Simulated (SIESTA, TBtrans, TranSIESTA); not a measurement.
## Transport through Pb(111) with the stacking steps - -

Which level of theory is enough for the transmission of Pb(111) with the stacking steps - -? The current runs along the third cell vector; the first and last atoms are layers of the leads.

Method: PBE, numerical atomic orbitals (DZP), PseudoDojo norm-conserving files converted to PSML; other levels are named step by step, in the first sound run; inputs show where later runs differ, in SIESTA 5.4.2, TranSIESTA 5.4.2 and TBtrans 5.4.2.

**1. Set-up**

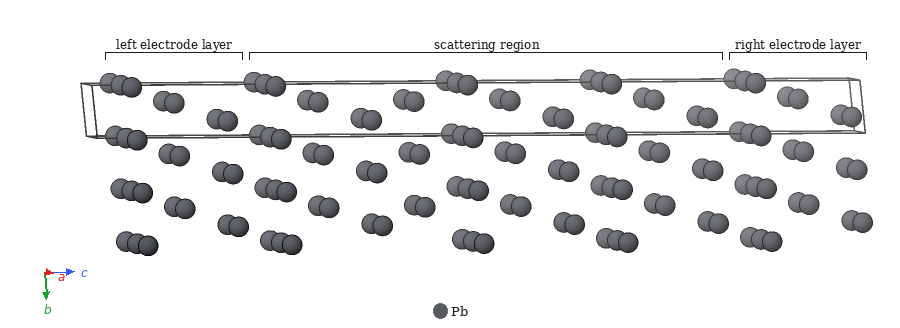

Start, viewed from the side, with the c axis across the page; lead dark grey. 2×3×1 cells are drawn. Some periodic images of atoms are drawn too.

The cell holds 16 atoms: 16 Pb. Its edges and angles: a = 3.557 Å, b = 3.557 Å, c = 46.465 Å, α = 90.0°, β = 90.0°, γ = 60.0°. Regions: left electrode layer, 3 atoms (3 Pb); scattering region, 10 atoms (10 Pb); right electrode layer, 3 atoms (3 Pb). The structure's axis is c.

As a file:

```xyz
16
Lattice="3.5567 0.0000 0.0000 1.7784 3.0802 0.0000 0.0000 0.0000 46.4651" Properties=species:S:1:pos:R:3 pbc="T T T"
Pb    0.0000    0.0000    1.4520
Pb    1.7784    1.0267    4.3561
Pb    3.5567    2.0535    7.2602
Pb    0.0000    0.0000   10.1643
Pb    1.7784    1.0267   13.0683
Pb    3.5567    2.0535   15.9724
Pb    1.7784    1.0267   18.8765
Pb    0.0000    0.0000   21.7805
Pb    1.7784    1.0267   24.6846
Pb    3.5567    2.0535   27.5887
Pb    0.0000    0.0000   30.4928
Pb    1.7784    1.0267   33.3968
Pb    3.5567    2.0535   36.3009
Pb    0.0000    0.0000   39.2050
Pb    1.7784    1.0267   42.1090
Pb    3.5567    2.0535   45.0131
```

**2. One principal layer of the lead**

The half-infinite leads enter through self-energies, which come from the Hamiltonian of one bulk principal layer. This run also gives the lead's Fermi level, to which the junction is matched.

Input file ELEC.fdf:

```
SystemLabel ELEC
NumberOfAtoms 3
NumberOfSpecies 1
%block ChemicalSpeciesLabel
  1 82 Pb
%endblock ChemicalSpeciesLabel
LatticeConstant 1.0 Ang
%block LatticeVectors
  3.556747 0.000000 0.000000
  1.778374 3.080233 0.000000
  0.000000 0.000000 8.712216
%endblock LatticeVectors
AtomicCoordinatesFormat Ang
%block AtomicCoordinatesAndAtomicSpecies
  0.000000 0.000000 1.452036 1
  1.778374 1.026744 4.356108 1
  3.556747 2.053489 7.260180 1
%endblock AtomicCoordinatesAndAtomicSpecies
XC.Functional GGA
XC.Authors PBE
PAO.BasisSize DZP
PAO.EnergyShift 0.01 Ry
PAO.SplitNorm 0.15
Mesh.Cutoff 250 Ry
ElectronicTemperature 300 K
Spin non-polarized
MaxSCFIterations 200
SCF.MustConverge true
SCF.DM.Tolerance 0.0001
SCF.H.Tolerance 0.001 eV
SCF.Mixer.Method Pulay
SCF.Mixer.Weight 0.05
SCF.Mixer.History 10
WriteMullikenPop 1
%block kgrid.MonkhorstPack
  8 0 0 0.0
  0 8 0 0.0
  0 0 12 0.0
%endblock kgrid.MonkhorstPack
Diag.ParallelOverK true
TS.HS.Save true
```

Command:

```bash
$ OMP_NUM_THREADS=1 mpirun -n 4 siesta ELEC.fdf > dzp.lead.out
```

Output:

```text
[set-up: chosen lines alone; mixer, timer, moment and ruler lines and repeats of a warning are left out throughout]
                           *  WELCOME TO SIESTA  *
reinit: Reading from file ELEC.fdf
reinit: System Label: ELEC
Semicore shell(s) with 10 electrons included in the valence for Pb
%block PAO.Basis                 # Define Basis set
# WARNING: This information might be incomplete!
Pb                    4                    # Species label, number of l-shells
 n=6   0   2                         # n, l, Nzeta
   5.458      3.944
   1.000      1.000
 n=6   1   2                         # n, l, Nzeta
   7.641      5.652
   1.000      1.000
 n=5   2   1                         # n, l, Nzeta
   3.677
   1.000
 n=6   2   1                         # n, l, Nzeta
   7.641
   1.000
%endblock PAO.Basis
siesta: System type = bulk
initatomlists: Number of atoms, orbitals, and projectors:      3    54    54
redata: Spin configuration                          = none
redata: Mesh Cutoff                                 =   250.0000 Ry
redata: Max. number of SCF Iter                     =      200
Total number of electrons:    42.000000
siesta: k-grid: Number of k-points = 424
Attempting to read DM from file... Failed...
InitMesh: MESH = 30 x 30 x 90 = 81000
InitMesh: Mesh cutoff (required, used) =   250.000   262.167 Ry
[...]
iscf     Eharris(eV)        E_KS(eV)     FreeEng(eV)     dDmax    Ef(eV) dHmax(eV)
   scf:    1    -5745.546641    -5742.723402    -5742.726874  0.570394 -2.937749  2.752576
   scf:    2    -5742.855246    -5742.789695    -5742.793188  0.013260 -2.954344  2.556273
   scf:    3    -5743.478143    -5743.188283    -5743.192685  0.144476 -3.173469  0.051900
   scf:    4    -5743.185290    -5743.187067    -5743.191554  0.008978 -3.191943  0.142008
   scf:    5    -5743.189409    -5743.188369    -5743.192788  0.006444 -3.184946  0.016920
   scf:    6    -5743.188417    -5743.188395    -5743.192805  0.000768 -3.184091  0.002171
   scf:    7    -5743.188398    -5743.188397    -5743.192805  0.000075 -3.184047  0.000715
SCF Convergence by DM+H criterion
max |DM_out - DM_in|         :     0.0000753718
max |H_out - H_in|      (eV) :     0.0007150364
SCF cycle converged after 7 iterations
[...]
siesta: E_KS(eV) =            -5743.1884
[...]
Max    0.000001    constrained
[...]
siesta: Final energy (eV):
siesta:  Band Struct. =    -711.691123
siesta:       Kinetic =    2800.461457
siesta:       Hartree =    1054.896108
siesta:         Edftu =       0.000000
siesta:       Eso     =       0.000000
siesta:    Ext. field =       0.000000
siesta:         Exch. =   -1524.682755
siesta:         Corr. =    -104.254644
siesta:     Bulk bias =       0.000000
siesta:   Exch.-corr. =   -1628.937399
siesta:  Ion-electron =   -4697.634928
siesta:       Ion-ion =   -3271.973634
siesta:       Ekinion =       0.000000
siesta: D3 dispersion =       0.000000
siesta:         Total =   -5743.188397
siesta:         Fermi =      -3.184047
[...]
WARNING: BASIS_ENTHALPY and BASIS_HARRIS_ENTHALPY files are deprecated. They will be removed in future releases.
[...]
Mulliken Atomic Populations:
Atom #   charge [q] valence [e]  Species
     1    -0.000000   14.000000  Pb
     2     0.000000   14.000000  Pb
     3     0.000000   14.000000  Pb
--------------------
 Total    -0.000000
[...]
Job completed
Job completed
```

The job ended after 7 s (4 MPI ranks of Intel Xeon Platinum 8559C (Emerald Rapids), shared host; peak memory 0.69 GiB).

Numbers from this step:

| Quantity | Value |
| --- | --- |
| free energy | -5743.1928 eV |
| Fermi energy | -3.184 eV |
| orbitals | 54 |
| largest coupling past the next principal layer | 0 eV |

SIESTA lists orbital radii in bohr. The longest on the lead's atoms, 7.64 bohr, is 4.04 Å, so two such orbitals overlap up to 8.09 Å; the nearest atoms of layers two apart are 11.80 Å apart. The projectors of the pseudopotentials let the Hamiltonian reach a little farther than the overlap.

The open system couples each principal layer to its neighbours alone. The stored Hamiltonian has no element past the next layer.

**3. The junction at zero bias, case PBE, DZP**

This step: PBE, numerical atomic orbitals (DZP), PseudoDojo norm-conserving files converted to PSML; open system by non-equilibrium Green functions (TranSIESTA 5.4.2).

The scattering region is made self-consistent with the leads attached; the density comes from a contour in the complex plane, and the charge is free to flow in or out.

Input file DEV.fdf:

```
SystemLabel DEV
NumberOfAtoms 16
NumberOfSpecies 1
%block ChemicalSpeciesLabel
  1 82 Pb
%endblock ChemicalSpeciesLabel
LatticeConstant 1.0 Ang
%block LatticeVectors
  3.556747 0.000000 0.000000
  1.778374 3.080233 0.000000
  0.000000 0.000000 46.465150
%endblock LatticeVectors
AtomicCoordinatesFormat Ang
%block AtomicCoordinatesAndAtomicSpecies
  0.000000 0.000000 1.452036 1
  1.778374 1.026744 4.356108 1
  3.556747 2.053489 7.260180 1
  0.000000 0.000000 10.164251 1
  1.778374 1.026744 13.068323 1
  3.556747 2.053489 15.972395 1
  1.778374 1.026744 18.876467 1
  0.000000 0.000000 21.780539 1
  1.778374 1.026744 24.684611 1
  3.556747 2.053489 27.588683 1
  0.000000 0.000000 30.492754 1
  1.778374 1.026744 33.396826 1
  3.556747 2.053489 36.300898 1
  0.000000 0.000000 39.204970 1
  1.778374 1.026744 42.109042 1
  3.556747 2.053489 45.013114 1
%endblock AtomicCoordinatesAndAtomicSpecies
XC.Functional GGA
XC.Authors PBE
PAO.BasisSize DZP
PAO.EnergyShift 0.01 Ry
PAO.SplitNorm 0.15
Mesh.Cutoff 250 Ry
ElectronicTemperature 300 K
Spin non-polarized
MaxSCFIterations 200
SCF.MustConverge true
SCF.DM.Tolerance 0.002
SCF.H.Tolerance 0.03 eV
TS.SCF.DM.Tolerance 0.0001
TS.SCF.H.Tolerance 2.205e-04 Ry
SCF.Mixer.Method Pulay
SCF.Mixer.Weight 0.05
SCF.Mixer.History 10
WriteMullikenPop 1
%block kgrid.MonkhorstPack
  8 0 0 0.0
  0 8 0 0.0
  0 0 2 0.0
%endblock kgrid.MonkhorstPack
%block TS.Elecs
  Left
  Right
%endblock TS.Elecs
%block TS.Elec.Left
  HS ELEC.TSHS
  chemical-potential Left
  semi-inf-direction -A3
  electrode-position 1
  bulk true
  Eta 0.0001 eV
  Out-of-core true
  tbt.Out-of-core false
%endblock TS.Elec.Left
%block TS.Elec.Right
  HS ELEC.TSHS
  chemical-potential Right
  semi-inf-direction +A3
  electrode-position end -1
  bulk true
  Eta 0.0001 eV
  Out-of-core true
  tbt.Out-of-core false
%endblock TS.Elec.Right
%block TS.ChemPots
  Left
  Right
%endblock TS.ChemPots
%block TS.ChemPot.Left
  mu V/2
  contour.eq
    begin
      C-Left
      T-Left
    end
%endblock TS.ChemPot.Left
%block TS.Contour.C-Left
  part circle
  from -40.0 eV + V/2 to -10 kT + V/2
  points 25
  method g-legendre
%endblock TS.Contour.C-Left
%block TS.Contour.T-Left
  part tail
  from prev to inf
  points 10
  method g-fermi
%endblock TS.Contour.T-Left
%block TS.ChemPot.Right
  mu -V/2
  contour.eq
    begin
      C-Right
      T-Right
    end
%endblock TS.ChemPot.Right
%block TS.Contour.C-Right
  part circle
  from -40.0 eV - V/2 to -10 kT - V/2
  points 25
  method g-legendre
%endblock TS.Contour.C-Right
%block TS.Contour.T-Right
  part tail
  from prev to inf
  points 10
  method g-fermi
%endblock TS.Contour.T-Right
TS.Elecs.Neglect.Principal true
TS.Contours.Eq.Pole 2.5 eV
%block TS.Contours.nEq
  neq
%endblock TS.Contours.nEq
%block TS.Contour.nEq.neq
  part line
  from -|V|/2 - 5 kT to |V|/2 + 5 kT
  delta 0.02 eV
  method mid-rule
%endblock TS.Contour.nEq.neq
Diag.ParallelOverK true
SaveElectrostaticPotential true
DM.UseSaveDM true
SolutionMethod transiesta
TS.Voltage 0 eV
TS.SCF.dQ.Converge false
TS.Contours.nEq.Eta 0.005 eV
```

Command:

```bash
$ OMP_NUM_THREADS=1 mpirun -n 4 siesta DEV.fdf > dzp.scf0.out
```

Output:

```text
[set-up: chosen lines alone; mixer, timer, moment and ruler lines and repeats of a warning are left out throughout]
                           *  WELCOME TO SIESTA  *
reinit: Reading from file DEV.fdf
reinit: System Label: DEV
Semicore shell(s) with 10 electrons included in the valence for Pb
# WARNING: This information might be incomplete!
siesta: System type = bulk
initatomlists: Number of atoms, orbitals, and projectors:     16   288   288
redata: Spin configuration                          = none
redata: Mesh Cutoff                                 =   250.0000 Ry
redata: Max. number of SCF Iter                     =      200
Total number of electrons:   224.000000
siesta: k-grid: Number of k-points = 77
Electrode: Left has very few k-points in the semi-infinite direction, at least 20 is recommended.
ts: Voltage                                         =    0.0000 Volts
ts: Electronic temperature                          =  300.000000 K
ts: Solution method                                 =    BTD
ts:           >> Electrodes <<
ts: >> Left
ts:   Semi-infinite direction for electrode         = negative wrt. E3
ts:   Chemical shift                                =    0.000000 eV
ts:   Electronic temperature                        =  300.000000 K
ts:   Bulk H, S in electrode region                 =    T
ts: >> Right
ts:   Semi-infinite direction for electrode         = positive wrt. E3
ts:   Chemical shift                                =    0.000000 eV
ts:   Electronic temperature                        =  300.000000 K
ts:   Bulk H, S in electrode region                 =    T
ts:            >> Residual contour <<
ts:    Number of poles                              =   16
ts:          >> Equilibrium contour <<
 Left principal cell is perfect!
 Right principal cell is perfect!
Attempting to read DM, EDM from TSDE file... Failed...
Attempting to read DM from file... Failed...
transiesta: Initialization run using siesta
InitMesh: MESH = 30 x 30 x 450 = 405000
InitMesh: Mesh cutoff (required, used) =   250.000   259.222 Ry
[...]
iscf     Eharris(eV)        E_KS(eV)     FreeEng(eV)     dDmax    Ef(eV) dHmax(eV)
   scf:    1   -30642.675524   -30627.756900   -30627.775866  0.569327 -2.933255  3.525449
   scf:    2   -30622.209307   -30626.249721   -30626.267722  0.026087 -2.913850 25.664689
   scf:    3   -30628.759555   -30627.788491   -30627.807188  0.006689 -2.951261 13.337871
   scf:    4   -30629.392914   -30628.649335   -30628.668483  0.028727 -3.054074  8.225750
   scf:    5   -30631.402962   -30630.278100   -30630.297139  0.121102 -3.604787  1.070556
   scf:    6   -30630.284112   -30630.283037   -30630.301943  0.007049 -3.647690  0.571401
   scf:    7   -30630.287374   -30630.286286   -30630.305215  0.004500 -3.636699  0.278124
   scf:    8   -30630.286684   -30630.286607   -30630.305533  0.000401 -3.639263  0.075282
   scf:    9   -30630.286435   -30630.286656   -30630.305606  0.000864 -3.645340  0.125967
   scf:   10   -30630.286071   -30630.286589   -30630.305549  0.001122 -3.641445  0.120776
   scf:   11   -30630.285787   -30630.286550   -30630.305530  0.001111 -3.649572  0.153504
   scf:   12   -30630.286792   -30630.286772   -30630.305754  0.000719 -3.646630  0.017303
SCF Convergence by DM+H criterion
max |DM_out - DM_in|         :     0.0007189179
max |H_out - H_in|      (eV) :     0.0173032338
SCF cycle converged after 12 iterations
[...]
*  WELCOME TO TRANSIESTA  *
[...]
transiesta: Charge distribution, target =    224.00000
Total charge                  [Q]  :    224.00000
Device                        [D]  :    139.45147
Left                          [E1] :    41.45125
Left                 / device [C1] :     0.54819
Right                         [E2] :    41.45246
Right                / device [C2] :     0.54840
Other                         [O]  :      0.54824
Excess charge                [dQ]  : -2.84217E-14
ts-q:         D        E1        C1        E2        C2         dQ
ts-q:   139.418    41.451     0.556    41.452     0.541 -0.330E-01
[...]
iscf     Eharris(eV)        E_KS(eV)     FreeEng(eV)     dDmax    Ef(eV) dHmax(eV)
ts-scf:    1   -33896.042380   -33896.220073   -33896.220073  0.005336 -3.646630  0.767434
ts-q:   139.612    41.451     0.588    41.452     0.654  0.306E+00
ts-scf:    2   -33899.648751   -33898.248257   -33898.248257  0.065635 -3.646630  6.912674
ts-q:   139.563    41.451     0.609    41.452     0.532  0.156E+00
ts-scf:    3   -33894.702925   -33896.929971   -33896.929971  0.068769 -3.646630  6.557255
ts-q:   139.446    41.451     0.476    41.452     0.516 -0.110E+00
ts-scf:    4   -33892.255785   -33894.800435   -33894.800435  0.058294 -3.646630  6.083137
ts-q:   139.446    41.451     0.547    41.452     0.553 -0.252E-02
ts-scf:    5   -33897.671234   -33896.351282   -33896.351282  0.024963 -3.646630  0.590257
ts-q:   139.446    41.451     0.556    41.452     0.548  0.199E-02
ts-scf:    6   -33896.452384   -33896.404377   -33896.404377  0.004191 -3.646630  0.163990
ts-q:   139.447    41.451     0.555    41.452     0.550  0.363E-02
ts-scf:    7   -33896.445647   -33896.424687   -33896.424687  0.000683 -3.646630  0.101243
ts-q:   139.447    41.451     0.553    41.452     0.549  0.100E-02
ts-scf:    8   -33896.368363   -33896.397157   -33896.397157  0.000944 -3.646630  0.060919
ts-q:   139.447    41.451     0.552    41.452     0.550  0.160E-02
ts-scf:    9   -33896.410810   -33896.403871   -33896.403871  0.000387 -3.646630  0.034986
ts-q:   139.447    41.451     0.552    41.452     0.550  0.384E-03
ts-scf:   10   -33896.380933   -33896.392684   -33896.392684  0.000236 -3.646630  0.015745
ts-q:   139.447    41.451     0.552    41.452     0.550  0.123E-02
ts-scf:   11   -33896.411106   -33896.401714   -33896.401714  0.000365 -3.646630  0.032996
ts-q:   139.447    41.451     0.552    41.452     0.550  0.347E-03
ts-scf:   12   -33896.384408   -33896.393270   -33896.393270  0.000223 -3.646630  0.003455
ts-q:   139.447    41.451     0.552    41.452     0.550  0.388E-03
ts-scf:   13   -33896.393945   -33896.393599   -33896.393599  0.000048 -3.646630  0.003303
ts-q:   139.447    41.451     0.552    41.452     0.550  0.525E-03
ts-scf:   14   -33896.395740   -33896.394638   -33896.394638  0.000050 -3.646630  0.003183
ts-q:   139.447    41.451     0.552    41.452     0.550  0.453E-03
ts-scf:   15   -33896.392805   -33896.393738   -33896.393738  0.000045 -3.646630  0.000925
SCF Convergence by DM+H criterion
max |DM_out - DM_in|         :     0.0000446410
max |H_out - H_in|      (eV) :     0.0009248792
     Q(TS) - Q(dev)          :     0.0004526115
SCF cycle converged after 15 iterations
[...]
siesta: E_KS(eV) =           -30630.3157
[...]
Max    0.083083    constrained
[...]
Max    0.083083    constrained
[...]
transiesta: Charge distribution, target =    224.00000
Total charge                  [Q]  :    224.00045
Device                        [D]  :    139.44696
Left                          [E1] :    41.45125
Left                 / device [C1] :     0.55180
Right                         [E2] :    41.45246
Right                / device [C2] :     0.54975
Other                         [O]  :      0.54824
Excess charge                [dQ]  :  4.52611E-04
[...]
siesta: Final energy (eV):
siesta:  Band Struct. =   -3897.063610
siesta:       Kinetic =   14935.810317
siesta:       Hartree =    5524.822187
siesta:         Edftu =       0.000000
siesta:       Eso     =       0.000000
siesta:    Ext. field =       0.000000
siesta:         Exch. =   -8131.689543
siesta:         Corr. =    -556.029048
siesta:     Bulk bias =       0.000000
siesta:   Exch.-corr. =   -8687.718591
siesta:  Ion-electron =  -24952.805076
siesta:       Ion-ion =  -17450.424528
siesta:       Ekinion =       0.000000
siesta: D3 dispersion =       0.000000
siesta:         Total =  -30630.315691
ts:         E-dN  =       0.000000
ts:     Band Stru =   -2440.530196
ts:       Kinetic =    9338.743319
ts:      Ion-elec =  -22621.816126
ts:         Total =  -33896.393738
siesta:         Fermi =      -3.646630
siesta: Atomic forces (eV/Ang):
siesta:      1   -0.000002   -0.000001    0.001838
siesta:      2    0.000001    0.000001    0.003067
siesta:      3    0.000002    0.000000    0.010127
siesta:      4   -0.000000   -0.000000    0.047007
siesta:      5   -0.000001   -0.000000   -0.082273
siesta:      6   -0.000003   -0.000003    0.047719
siesta:      7   -0.000000    0.000000    0.000120
siesta:      8    0.000004    0.000002   -0.049661
siesta:      9    0.000000    0.000001    0.083083
siesta:     10    0.000001   -0.000000   -0.047737
siesta:     11    0.000000    0.000000    0.007404
siesta:     12   -0.000000    0.000000    0.001132
siesta:     13    0.000001   -0.000000    0.003854
siesta:     14   -0.000002   -0.000001   -0.024140
siesta:     15   -0.000000    0.000000    0.002958
siesta:     16    0.000001   -0.000000   -0.004374
siesta: ----------------------------------------
siesta:    Tot    0.000001    0.000001    0.000124
[...]
WARNING: BASIS_ENTHALPY and BASIS_HARRIS_ENTHALPY files are deprecated. They will be removed in future releases.
[...]
Mulliken Atomic Populations:
Atom #   charge [q] valence [e]  Species
     1     0.000779   13.999221  Pb
     2    -0.000639   14.000639  Pb
     3    -0.001406   14.001406  Pb
     4     0.000222   13.999778  Pb
     5     0.003104   13.996896  Pb
     6    -0.004132   14.004132  Pb
     7     0.004404   13.995596  Pb
     8    -0.004166   14.004166  Pb
     9     0.002994   13.997006  Pb
    10    -0.001398   14.001398  Pb
    11     0.000262   13.999738  Pb
    12    -0.000368   14.000368  Pb
    13     0.001344   13.998656  Pb
    14    -0.001367   14.001367  Pb
    15     0.000620   13.999380  Pb
    16    -0.000704   14.000704  Pb
--------------------
 Total    -0.000453
[...]
Job completed
Job completed
```

Wall time 85 s (4 MPI ranks); peak memory 1 GiB.

Numbers from this step:

| Quantity | Value |
| --- | --- |
| orbitals | 288 |
| excess charge of the open region | 4.53e-4 e |

The open region is not held to a fixed charge; it ends 4.5e-4 electron over neutrality, which is small.

[end of part 1 of 3]

[Logs are printed without paths, hosts, clocks, repeated set-up lines and the standing remarks that a program may print on its own settings, such as how far it seeks lower states.]

[Hosts, paths, dates, database ids (printed as entryN), source tags and the programs' standing remarks are cut or masked in the printed files.]

[The hand estimate by Mott's formula is printed only where it lies within 25 % of the full integral.]
